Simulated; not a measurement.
CH$_{4}$F$_{2}$NSi: single-point calculation

- system: CH$_{4}$F$_{2}$NSi, multiplicity 4
- method: MP2/def2-SVP, UHF

The geometry is that of the parent species in another charge or spin state. The geometry comes from this level: PBE0-D4/def2-TZVP.

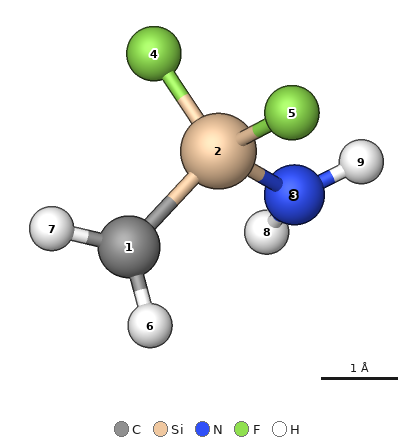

**Figure 1.** The input geometry (ball-and-stick view, seen at a tilt; atoms are numbered from 1 in the order of the input).

### Input
```yaml
crystal:
  periodic: [false, false, false]
  atoms:
    - {symbol: C, position_ang: [-0.763100, 1.160900, -0.667300]}
    - {symbol: Si, position_ang: [0.513100, -0.062600, -0.222300]}
    - {symbol: N, position_ang: [0.040900, -1.027100, 1.079700]}
    - {symbol: F, position_ang: [0.867500, -0.865400, -1.552600]}
    - {symbol: F, position_ang: [1.891100, 0.605000, 0.209000]}
    - {symbol: H, position_ang: [-1.341000, 1.694200, 0.079700]}
    - {symbol: H, position_ang: [-0.975600, 1.430100, -1.696400]}
    - {symbol: H, position_ang: [-0.863600, -1.465700, 1.112900]}
    - {symbol: H, position_ang: [0.719500, -1.515700, 1.640200]}
basis:
  gaussian:
    orbitals: def2-SVP
total_charge: 0
magnetization:
  spin_polarized: true
  initial_magnetization: 3
correlation:
  method: mp2
  frozen_orbitals: {C: 1, F: 1, H: 0, "N": 1, Si: 5}
accuracy: high
```

Run as:
```bash
dft run input.yaml --threads 1 --pin off --max-ram 3480MiB --events-out events.jsonl --progress --plain --runs-dir runs
```

### Log
```
Functional definition: HF
  name "HF"
  exchange = exact_x
  correlation = 0
2081 factors; integrals over basis functions are off by at most 3.8e-9 eV
mean field evaluation 1: about -15833.1987 eV, gradient 2.6e1 eV
mean field evaluation 2: about -15833.2981 eV, gradient 2.6e1 eV
mean field evaluation 4: about -15837.1867 eV, gradient 3.5e0 eV
mean field evaluation 8: about -15837.4506 eV, gradient 2.6e-1 eV
mean field evaluation 16: about -15837.4535 eV, gradient 1.9e-8 eV
mean field -15837.45351728 eV, -582.0156817484 hartree, gradient 6.5e-8 eV, S^2 3.765579; 3 other end points of the search recorded, 0 dependent functions left out
9 core orbitals not correlated: weight in the atoms' cores, before any rotation towards them, 1.000 or more for the frozen orbitals, at most 0.000 for the correlated occupied ones
reference -15837.45351728 eV, -582.0156817484 hartree; 17, 14 occupied and 68, 71 virtual orbitals, 2081 factors
second order -19.39656950 eV of doubles, -0.00000000 eV of singles
Total energy: -15856.85008677 eV, -582.7284925299 hartree
```

### Summary

| quantity | value |
| --- | --- |
| outcome | converged |
| total energy | −582.728493 hartree |
| SCF energy | −582.015682 hartree |
| MP2 energy | −582.728493 hartree |
| correlation energy | −0.712811 hartree |
| basis functions | 94 |
| ⟨S²⟩ | 3.766 |
| SCF solution under orbital rotations | stable |
| hardware | 1 thread of Arm Neoverse V2, 24 GiB of memory available, shared host |
| wall time | 5.7 s |
| peak memory | 0.36 GiB |
